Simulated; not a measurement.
# The band structure of graphene with N

Graphene with one atom replaced by N in a cell of 18 atoms. Each dot is a state of the changed cell, its area the share of a small-cell state at that wave vector; grey lines are the bands of the unchanged cell, joined by number, so that crossings can look like narrow gaps. Taken from a PBEsol calculation by the program (a plane-wave cutoff of 420 eV and 6 × 6 × 1 k-points). Zero is the Fermi level.

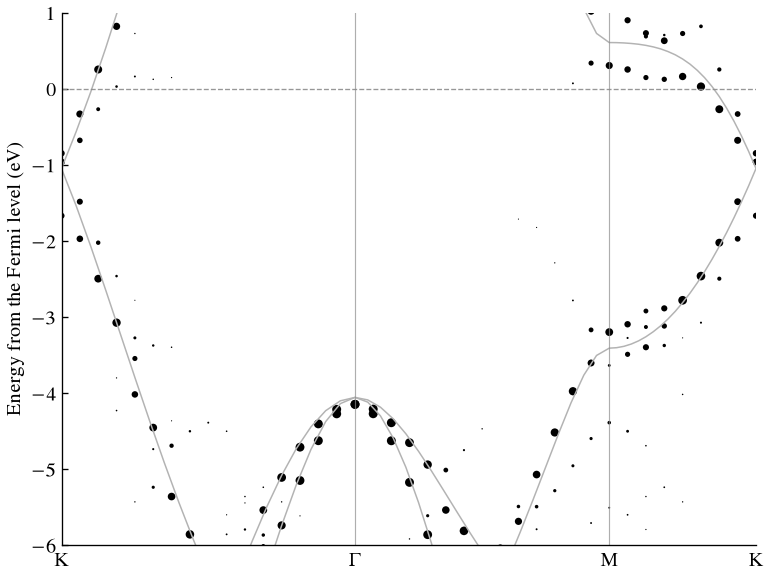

The thin lines are moved down by 1.05 eV to bring them onto the weight. Of the filled weight down to −5.0 eV, 48 % lies in levels that hold at least 0.8 of a state, those at one energy counted together, and 29 % in fragments under 0.5. So the bands are blurred but not washed out by the N atom. One arrangement in one small supercell stands for many here, so single split levels mean little. Spin–orbit coupling is left out.

Wall times of the underlying runs (cutoff 420 eV), all on 4 threads of Arm Neoverse V1, shared host:

| run | level | formula | atoms | k-mesh | wall time |
| --- | --- | --- | --- | --- | --- |
| SCF, fields at the nuclei, bands and DOS | PBEsol | C | 2 | 30×30×1 | 2.5 s |
| SCF, states at listed k-points, fields at the nuclei and DOS | PBEsol, spin-polarised | C17N | 18 | 6×6×1 | 4.3 min |
